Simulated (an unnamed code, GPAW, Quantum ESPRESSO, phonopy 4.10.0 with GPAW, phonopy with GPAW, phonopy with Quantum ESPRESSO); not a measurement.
# SrLiBr3 (Pm-3m): modes at Γ in several programs, part 2 of 2

Is this structure of SrLiBr3 (Pm-3m) stable at the zone centre, and do the programs agree?

Quantum ESPRESSO 7.5; DFT LDA, scalar-relativistic, plane waves, JTH PAW pseudopotentials (first level; the others are named where they enter).

So far, highest optical zone-centre mode (no LO-TO term) (cm⁻¹): step 5 (force constants by phonopy, Quantum ESPRESSO LDA (own cell)) 201.

The structure was built from a prototype and need not be the compound's stable phase.

## 7. Force constants by phonopy, GPAW LDA

Level of this step: DFT LDA, scalar-relativistic, plane waves, GPAW PAW setups (phonopy 4.10.0 with GPAW).

The input, phonons.py:

```python
import numpy as np
import phonopy

ph = phonopy.load('phonopy_disp.yaml', produce_fc=False, is_nac=False)
f = np.load('forces.npy')
ph.forces = f - f.mean(axis=1, keepdims=True)
ph.produce_force_constants()
ph.symmetrize_force_constants()
ph.run_qpoints([[0, 0, 0]])
print('THz', np.round(ph.qpoints.frequencies[0], 3))
ph.set_irreps([0, 0, 0], degeneracy_tolerance=0.05)
ph.show_irreps()
```

Run with:

```
> python phonons.py
```

The log of the run:

```text
THz [-4.863 -4.863 -4.863 -1.124 -1.124 -1.124 -0.    -0.     0.     1.437
  1.437  1.437  6.143  6.143  6.143]

-------------------------------
  Irreducible representations
-------------------------------
q-point: [0. 0. 0.]
Point group: m-3m
Point group at q-point: m-3m

Original rotation matrices:

     1         2         3         4         5         6
 --------  --------  --------  --------  --------  --------
  1  0  0  -1  0  0   0 -1  0   0  1  0  -1  0  0   1  0  0
  0  1  0   0 -1  0   1  0  0  -1  0  0   0 -1  0   0  1  0
  0  0  1   0  0 -1   0  0  1   0  0 -1   0  0  1   0  0 -1

     7         8         9        10        11        12
 --------  --------  --------  --------  --------  --------
  0  1  0   0 -1  0   1  0  0  -1  0  0   0 -1  0   0  1  0
 -1  0  0   1  0  0   0 -1  0   0  1  0  -1  0  0   1  0  0
  0  0  1   0  0 -1   0  0 -1   0  0  1   0  0 -1   0  0  1

    13        14        15        16        17        18
 --------  --------  --------  --------  --------  --------
 -1  0  0   1  0  0   0  1  0   0 -1  0   0  0  1   0  0 -1
  0  1  0   0 -1  0   1  0  0  -1  0  0   1  0  0  -1  0  0
  0  0 -1   0  0  1   0  0 -1   0  0  1   0  1  0   0 -1  0

    19        20        21        22        23        24
 --------  --------  --------  --------  --------  --------
  0  0  1   0  0 -1   0  0  1   0  0 -1   0  0  1   0  0 -1
  0 -1  0   0  1  0  -1  0  0   1  0  0   0  1  0   0 -1  0
  1  0  0  -1  0  0   0 -1  0   0  1  0  -1  0  0   1  0  0

    25        26        27        28        29        30
 --------  --------  --------  --------  --------  --------
  0  0 -1   0  0  1   0  0 -1   0  0  1   0  0 -1   0  0  1
  1  0  0  -1  0  0   0 -1  0   0  1  0  -1  0  0   1  0  0
  0 -1  0   0  1  0  -1  0  0   1  0  0   0  1  0   0 -1  0

    31        32        33        34        35        36
 --------  --------  --------  --------  --------  --------
  0  0 -1   0  0  1   0  1  0   0 -1  0   1  0  0  -1  0  0
[...]
37        38        39        40        41        42
 --------  --------  --------  --------  --------  --------
[...]
43        44        45        46        47        48
 --------  --------  --------  --------  --------  --------
[...]
Transformation matrix:

 1.000  0.000  0.000
 0.000  1.000  0.000
 0.000  0.000  1.000

Rotation matrices after transformation matrix:

     E         i        C4        S4       C4^2       sgh
 --------  --------  --------  --------  --------  --------
[...]
C4        S4       C4^2       sgh       C2        sgd
 --------  --------  --------  --------  --------  --------
[...]
C4^2       sgh       C2        sgd       C3        S6
 --------  --------  --------  --------  --------  --------
[...]
C2        sgd       C3        S6        C4        S4
 --------  --------  --------  --------  --------  --------
[...]
C3        S6        C2        sgd       C3        S6
 --------  --------  --------  --------  --------  --------
[...]
C4        S4        C3        S6        C4        S4
 --------  --------  --------  --------  --------  --------
[...]
0  1  0   0 -1  0   0  0  1   0  0 -1   0  0  1   0  0 -1
  1  0  0  -1  0  0   1  0  0  -1  0  0   0 -1  0   0  1  0

    C3        S6        C2        sgd       C3        S6
 --------  --------  --------  --------  --------  --------
  0 -1  0   0  1  0  -1  0  0   1  0  0   0 -1  0   0  1  0
  0  0  1   0  0 -1   0  0  1   0  0 -1   0  0 -1   0  0  1
 -1  0  0   1  0  0   0  1  0   0 -1  0   1  0  0  -1  0  0

    C2        sgd       C3        S6        C4        S4
 --------  --------  --------  --------  --------  --------
 -1  0  0   1  0  0   0  1  0   0 -1  0   1  0  0  -1  0  0
  0  0 -1   0  0  1   0  0 -1   0  0  1   0  0 -1   0  0  1
  0 -1  0   0  1  0  -1  0  0   1  0  0   0  1  0   0 -1  0

Character table:

  1 (  -4.863): T1u
    ( 3,   0.0) ( 3, 180.0) ( 1,   0.0) ( 1, 180.0) ( 1, 180.0) ( 1,   0.0)
    ( 1,   0.0) ( 1, 180.0) ( 1, 180.0) ( 1,   0.0) ( 1, 180.0) ( 1,   0.0)
    ( 1, 180.0) ( 1,   0.0) ( 1, 180.0) ( 1,   0.0) ( 0,   0.0) ( 0,   0.0)
    ( 1, 180.0) ( 1,   0.0) ( 0,   0.0) ( 0,   0.0) ( 1,   0.0) ( 1, 180.0)
    ( 0,   0.0) ( 0,   0.0) ( 1, 180.0) ( 1,   0.0) ( 0,   0.0) ( 0,   0.0)
    ( 1,   0.0) ( 1, 180.0) ( 0,   0.0) ( 0,   0.0) ( 1,   0.0) ( 1, 180.0)
    ( 0,   0.0) ( 0,   0.0) ( 1, 180.0) ( 1,   0.0) ( 0,   0.0) ( 0,   0.0)
    ( 1, 180.0) ( 1,   0.0) ( 0,   0.0) ( 0,   0.0) ( 1,   0.0) ( 1, 180.0)

  4 (  -1.124): T2u
    ( 3,   0.0) ( 3, 180.0) ( 1, 180.0) ( 1,   0.0) ( 1, 180.0) ( 1,   0.0)
    ( 1, 180.0) ( 1,   0.0) ( 1, 180.0) ( 1,   0.0) ( 1,   0.0) ( 1, 180.0)
    ( 1, 180.0) ( 1,   0.0) ( 1,   0.0) ( 1, 180.0) ( 0,   0.0) ( 0,   0.0)
    ( 1,   0.0) ( 1, 180.0) ( 0,   0.0) ( 0,   0.0) ( 1, 180.0) ( 1,   0.0)
    ( 0,   0.0) ( 0,   0.0) ( 1,   0.0) ( 1, 180.0) ( 0,   0.0) ( 0,   0.0)
    ( 1, 180.0) ( 1,   0.0) ( 0,   0.0) ( 0,   0.0) ( 1, 180.0) ( 1,   0.0)
    ( 0,   0.0) ( 0,   0.0) ( 1,   0.0) ( 1, 180.0) ( 0,   0.0) ( 0,   0.0)
    ( 1,   0.0) ( 1, 180.0) ( 0,   0.0) ( 0,   0.0) ( 1, 180.0) ( 1,   0.0)

  7 (  -0.000): T1u
[...]
10 (   1.437): T1u
[...]
13 (   6.143): T1u
    ( 3,   0.0) ( 3, 180.0) ( 1,   0.0) ( 1, 180.0) ( 1, 180.0) ( 1,   0.0)
    ( 1,   0.0) ( 1, 180.0) ( 1, 180.0) ( 1,   0.0) ( 1, 180.0) ( 1,   0.0)
    ( 1, 180.0) ( 1,   0.0) ( 1, 180.0) ( 1,   0.0) ( 0,   0.0) ( 0,   0.0)
    ( 1, 180.0) ( 1,   0.0) ( 0,   0.0) ( 0,   0.0) ( 1,   0.0) ( 1, 180.0)
    ( 0,   0.0) ( 0,   0.0) ( 1, 180.0) ( 1,   0.0) ( 0,   0.0) ( 0,   0.0)
    ( 1,   0.0) ( 1, 180.0) ( 0,   0.0) ( 0,   0.0) ( 1,   0.0) ( 1, 180.0)
    ( 0,   0.0) ( 0,   0.0) ( 1, 180.0) ( 1,   0.0) ( 0,   0.0) ( 0,   0.0)
    ( 1, 180.0) ( 1,   0.0) ( 0,   0.0) ( 0,   0.0) ( 1,   0.0) ( 1, 180.0)
```

Numbers from this step:

| Property | Result |
| --- | --- |
| highest optical zone-centre mode (no LO-TO term) | 204.9 cm⁻¹ |
| lowest optical zone-centre mode | -162.2 cm⁻¹ |

No LO-TO term; unit eigenvectors of the mass-weighted matrix. Modes at Γ, with each element's share of the kinetic energy (negative means imaginary):

| mode | frequency (cm⁻¹) | symmetry | Li % | Sr % | Br % |
| --- | --- | --- | --- | --- | --- |
| 1 | -162.2 | T1u | 94 | 0 | 6 |
| 2 | -162.2 | T1u | 94 | 0 | 6 |
| 3 | -162.2 | T1u | 94 | 0 | 6 |
| 4 | -37.5 | T2u | 0 | 0 | 100 |
| 5 | -37.5 | T2u | 0 | 0 | 100 |
| 6 | -37.5 | T2u | 0 | 0 | 100 |
| 7 | 0.0 | T1u | 2 | 26 | 72 |
| 8 | 0.0 | T1u | 2 | 26 | 72 |
| 9 | 0.0 | T1u | 2 | 26 | 72 |
| 10 | 47.9 | T1u | 4 | 32 | 64 |
| 11 | 47.9 | T1u | 4 | 32 | 64 |
| 12 | 47.9 | T1u | 4 | 32 | 64 |
| 13 | 204.9 | T1u | 0 | 42 | 58 |
| 14 | 204.9 | T1u | 0 | 42 | 58 |
| 15 | 204.9 | T1u | 0 | 42 | 58 |

The highest optical mode goes from 201 cm⁻¹ in the first level to 205 cm⁻¹ in the same cell.

## 8. Side by side: Quantum ESPRESSO LDA JTH PAW 50 (own cell) and GPAW LDA 650

Both runs label their modes, so like is set beside like.

Worked out from the results:

- root-mean-square difference: 1.88 cm⁻¹
- largest difference: 3.51 cm⁻¹

Optical modes, paired by symmetry label. Frequencies side by side, by row:

| q (reciprocal lattice) | mode | Quantum ESPRESSO LDA JTH PAW 50 (own cell) (cm⁻¹) | GPAW LDA 650 (cm⁻¹) |
| --- | --- | --- | --- |
| 0 0 0 | 1 | -162.1 | -162.2 |
| 0 0 0 | 2 | -162.1 | -162.2 |
| 0 0 0 | 3 | -162.1 | -162.2 |
| 0 0 0 | 4 | -36.53 | -37.5 |
| 0 0 0 | 5 | -36.53 | -37.5 |
| 0 0 0 | 6 | -36.53 | -37.5 |
| 0 0 0 | 10 | 48.89 | 47.93 |
| 0 0 0 | 11 | 48.89 | 47.93 |
| 0 0 0 | 12 | 48.89 | 47.93 |
| 0 0 0 | 13 | 201.4 | 204.9 |
| 0 0 0 | 14 | 201.4 | 204.9 |
| 0 0 0 | 15 | 201.4 | 204.9 |

The largest difference on the solved modes is 3.5 cm⁻¹, 1.7 % of the first level's highest frequency, on a mode that goes from 201 to 205 cm⁻¹.

## 9. Displaced cells, GPAW LDA dzp

Atomic orbitals (dzp) on a grid make a smaller and less complete basis than plane waves.

This step: DFT LDA, scalar-relativistic, numerical atomic orbitals (dzp), GPAW PAW setups (GPAW 26.7.0).

The input, forces.py:

```python
import os
import numpy as np
from ase.io import read, write
from gpaw import GPAW, FermiDirac
from glob import glob
from ase.parallel import parprint, world

def calculator(label):
    return GPAW(mode='lcao', basis='dzp', h=0.14, xc='LDA', kpts={'size': (4, 4, 4), 'gamma': True},
                occupations=FermiDirac(0.01), convergence={'density': 1e-7}, maxiter=200, txt=label + '.txt')

forces = []
for name in sorted(glob('POSCAR-*')):
    atoms = read(name, format='vasp')
    atoms.calc = calculator(name.replace('POSCAR', 'disp'))
    forces.append(atoms.get_forces())
    parprint(name, 'energy', round(atoms.get_potential_energy(), 6), 'eV  largest force', round(float(abs(forces[-1]).max()), 5), 'eV/A', flush=True)
if world.rank == 0:
    np.save('forces.npy', np.array(forces))
```

The input, POSCAR:

```
Li Sr Br
 1.0000000000000000
     5.7585669999999967    0.0000000000000000    0.0000000000000000
     0.0000000000000000    5.7585669999999967    0.0000000000000000
     0.0000000000000000    0.0000000000000000    5.7585669999999967
 Li  Sr  Br 
   1   1   3
Direct
  0.0000000000000000  0.0000000000000000  0.0000000000000000
  0.5000000000000000  0.5000000000000000  0.5000000000000000
  0.5000000000000000  0.5000000000000000  0.0000000000000000
  0.5000000000000000  0.0000000000000000  0.5000000000000000
  0.0000000000000000  0.5000000000000000  0.5000000000000000
```

The input, displace.py:

```python
import phonopy
from phonopy.interface.calculator import read_crystal_structure, write_supercells_with_displacements

cell, info = read_crystal_structure('POSCAR', interface_mode='vasp')
ph = phonopy.Phonopy(cell, supercell_matrix=[1, 1, 1], primitive_matrix='P')
ph.generate_displacements(distance=0.02)
write_supercells_with_displacements('vasp', ph.supercell, ph.supercells_with_displacements)
ph.save('phonopy_disp.yaml')
print(len(ph.supercells_with_displacements), 'displaced supercells of', len(ph.supercell), 'atoms')
```

Run with:

```
> python displace.py
> mpirun -n 4 gpaw python forces.py
```

The log of the run:

```text
POSCAR-001 energy -17.241273 eV  largest force 0.01322 eV/A
POSCAR-002 energy -17.239829 eV  largest force 0.13194 eV/A
POSCAR-003 energy -17.2403 eV  largest force 0.11241 eV/A
```

Numbers from this step:

```
net force left over, by displaced cell : 6.80e-4, 0.00666, 0.00432 eV/Å
```

The largest force components lie between 0.013 and 0.13 eV/Å.

## 10. Force constants by phonopy, GPAW LDA dzp

phonons.py is that of step 7.

Run with:

```
> python phonons.py
```

The log of the run:

```text
THz [-4.765 -4.765 -4.765 -0.768 -0.768 -0.768 -0.    -0.     0.     1.607
  1.607  1.607  6.39   6.39   6.39 ]

-------------------------------
  Irreducible representations
-------------------------------
q-point: [0. 0. 0.]
Point group: m-3m
Point group at q-point: m-3m

Original rotation matrices:

     1         2         3         4         5         6
 --------  --------  --------  --------  --------  --------
  1  0  0  -1  0  0   0 -1  0   0  1  0  -1  0  0   1  0  0
  0  1  0   0 -1  0   1  0  0  -1  0  0   0 -1  0   0  1  0
  0  0  1   0  0 -1   0  0  1   0  0 -1   0  0  1   0  0 -1

     7         8         9        10        11        12
 --------  --------  --------  --------  --------  --------
[...]
13        14        15        16        17        18
 --------  --------  --------  --------  --------  --------
[...]
37        38        39        40        41        42
[...]
43        44        45        46        47        48
[...]
Transformation matrix:

 1.000  0.000  0.000
 0.000  1.000  0.000
[...]
C2        sgd       C3        S6        C4        S4
[...]
C3        S6        C2        sgd       C3        S6
[...]
C4        S4        C3        S6        C4        S4
[...]
C3        S6        C2        sgd       C3        S6
 --------  --------  --------  --------  --------  --------
[...]
C2        sgd       C3        S6        C4        S4
 --------  --------  --------  --------  --------  --------
[...]
0  0 -1   0  0  1   0  0 -1   0  0  1   0  0 -1   0  0  1
  0 -1  0   0  1  0  -1  0  0   1  0  0   0  1  0   0 -1  0

Character table:

  1 (  -4.765): T1u
    ( 3,   0.0) ( 3, 180.0) ( 1,   0.0) ( 1, 180.0) ( 1, 180.0) ( 1,   0.0)
    ( 1,   0.0) ( 1, 180.0) ( 1, 180.0) ( 1,   0.0) ( 1, 180.0) ( 1,   0.0)
    ( 1, 180.0) ( 1,   0.0) ( 1, 180.0) ( 1,   0.0) ( 0,   0.0) ( 0,   0.0)
[...]
4 (  -0.768): T2u
[...]
7 (  -0.000): T1u
[...]
10 (   1.607): T1u
[...]
13 (   6.390): T1u
[...]
( 0,   0.0) ( 0,   0.0) ( 1, 180.0) ( 1,   0.0) ( 0,   0.0) ( 0,   0.0)
    ( 1, 180.0) ( 1,   0.0) ( 0,   0.0) ( 0,   0.0) ( 1,   0.0) ( 1, 180.0)
```

Numbers from this step:

```yaml
highest_optical_zone_centre_mode_no_lo_to_term: 213.2 cm⁻¹
lowest_optical_zone_centre_mode: -158.9 cm⁻¹
```

No LO-TO term; unit eigenvectors of the mass-weighted matrix. The modes at Γ (shares of kinetic energy by element, %) (negative means imaginary):

| mode | frequency (cm⁻¹) | symmetry | Li % | Sr % | Br % |
| --- | --- | --- | --- | --- | --- |
| 1 | -158.9 | T1u | 93 | 0 | 6 |
| 2 | -158.9 | T1u | 93 | 0 | 6 |
| 3 | -158.9 | T1u | 93 | 0 | 6 |
| 4 | -25.6 | T2u | 0 | 0 | 100 |
| 5 | -25.6 | T2u | 0 | 0 | 100 |
| 6 | -25.6 | T2u | 0 | 0 | 100 |
| 7 | 0.0 | T1u | 2 | 26 | 72 |
| 8 | 0.0 | T1u | 2 | 26 | 72 |
| 9 | 0.0 | T1u | 2 | 26 | 72 |
| 10 | 53.6 | T1u | 4 | 32 | 64 |
| 11 | 53.6 | T1u | 4 | 32 | 64 |
| 12 | 53.6 | T1u | 4 | 32 | 64 |
| 13 | 213.2 | T1u | 0 | 42 | 58 |
| 14 | 213.2 | T1u | 0 | 42 | 58 |
| 15 | 213.2 | T1u | 0 | 42 | 58 |

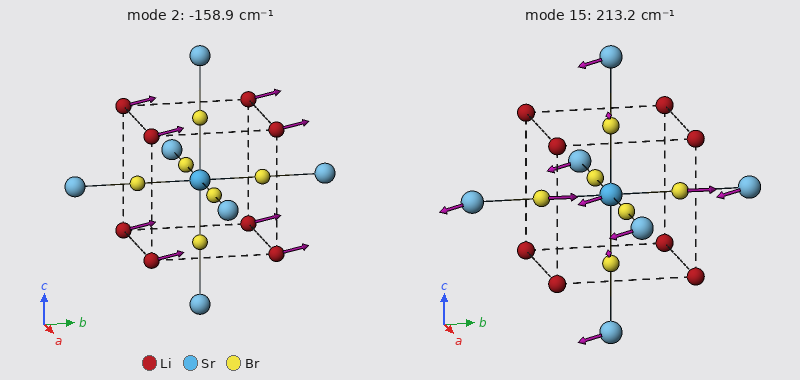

Displacement patterns of modes 2 and 15 at Γ; arrows are exaggerated. Some periodic images of atoms are drawn too.

The highest optical mode goes from 201 cm⁻¹ in the first level to 213 cm⁻¹ in the same cell.

## 11. The two compared: Quantum ESPRESSO LDA JTH PAW 50 (own cell) and GPAW LDA dzp

Numbers from this step:

```yaml
root_mean_square_difference: 8.5 cm⁻¹
largest_difference: 11.74 cm⁻¹
```

Optical modes, paired by symmetry label. Frequencies side by side, by row:

| q (reciprocal lattice) | mode | Quantum ESPRESSO LDA JTH PAW 50 (own cell) (cm⁻¹) | GPAW LDA dzp (cm⁻¹) |
| --- | --- | --- | --- |
| 0 0 0 | 1 | -162.1 | -158.9 |
| 0 0 0 | 2 | -162.1 | -158.9 |
| 0 0 0 | 3 | -162.1 | -158.9 |
| 0 0 0 | 4 | -36.53 | -25.63 |
| 0 0 0 | 5 | -36.53 | -25.63 |
| 0 0 0 | 6 | -36.53 | -25.63 |
| 0 0 0 | 10 | 48.89 | 53.62 |
| 0 0 0 | 11 | 48.89 | 53.62 |
| 0 0 0 | 12 | 48.89 | 53.62 |
| 0 0 0 | 13 | 201.4 | 213.2 |
| 0 0 0 | 14 | 201.4 | 213.2 |
| 0 0 0 | 15 | 201.4 | 213.2 |

The largest difference on the solved modes is 11.7 cm⁻¹, 5.8 % of the first level's highest frequency, on a mode that goes from 201 to 213 cm⁻¹.

## 12. The ladder

Results are set side by side.

Optical modes at the zone centre, no LO-TO term. Levels:

| level | volume (Å³/atom) | highest (cm⁻¹) | median (cm⁻¹) | lowest optical (cm⁻¹) | imaginary modes |
| --- | --- | --- | --- | --- | --- |
| Quantum ESPRESSO LDA JTH PAW 50 (own cell) | 38.19 | 201.4 | 6.2 | -162.1 | 6 |
| GPAW LDA 650 | 38.19 | 204.9 | 5.2 | -162.2 | 6 |
| GPAW LDA dzp | 38.19 | 213.2 | 14 | -158.9 | 6 |

The highest mode spans 201.4 to 213.2 cm⁻¹ over the rows.

## 13. Summary of results

* space group after relaxation: Pm-3m
* highest and lowest optical mode, Quantum ESPRESSO LDA JTH PAW 50 (own cell): 201 and -162 cm⁻¹
* highest and lowest optical mode, GPAW LDA 650: 205 and -162 cm⁻¹
* highest and lowest optical mode, GPAW LDA dzp: 213 and -159 cm⁻¹
* highest optical zone-centre mode (no LO-TO term) (first level): 201.4 cm⁻¹

What this shows: With Quantum ESPRESSO LDA the optical modes of SrLiBr3 at the zone centre run from 162i to 201 cm⁻¹, so the structure is a saddle point at this level. Without the LO-TO term the highest polar mode is the transverse one. In the first level's cell, GPAW LDA 650 misses Quantum ESPRESSO LDA JTH PAW 50 by 0.93 %, and GPAW LDA dzp, the farthest, misses it by 4.2 % of its highest frequency (root mean square). GPAW LDA 650 and GPAW LDA dzp stand 3.9 % apart by the same measure. Imaginary modes count as negative numbers here; near zero a small change of the force constants moves a frequency far, so these shares overstate differences in soft modes and another measure could rank the levels otherwise. Every level has imaginary modes at the zone centre, so this structure is a saddle point. No LO-TO term was added to the displaced-cell results, so polar modes near Γ lack their splitting. These are harmonic frequencies at zero temperature: anharmonic shifts and linewidths and thermal expansion are left out. The unnamed code's run uses PAW files made for PBE under another functional. The structure is a hypothetical one, built on a prototype.

[Host names and launcher messages were left out of these logs when they were recorded.]

[Logs are printed without paths, hosts, clocks, repeated set-up lines and the standing remarks that a program may print on its own settings, such as how far it seeks lower states.]

[Hosts, paths, dates, database ids (printed as entryN), source tags and the programs' standing remarks are cut or masked in the printed files.]
